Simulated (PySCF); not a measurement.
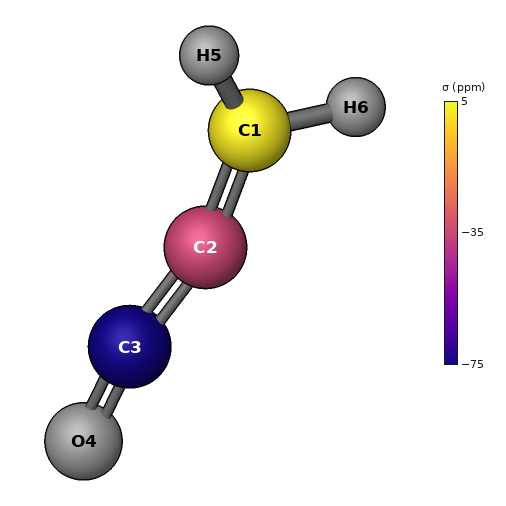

Atoms are coloured by their isotropic NMR shieldings (C only, the others grey). Geometry: a distorted geometry made from a computed GFN2-xTB structure, not a minimum. Properties computed with GIAO PBE0/pcSseg-1 NMR shielding, non-relativistic, gas phase (PySCF 2.14.0).

List the isotropic NMR shieldings of the C atoms.

```csv
atom,σ (ppm)
C1,2.1
C2,−33.9
C3,−74.2
```

Timing: the PBE0/pcSseg-1 NMR shielding run behind this (6 atoms in its input) took 3.6 s on one thread (processor not recorded).
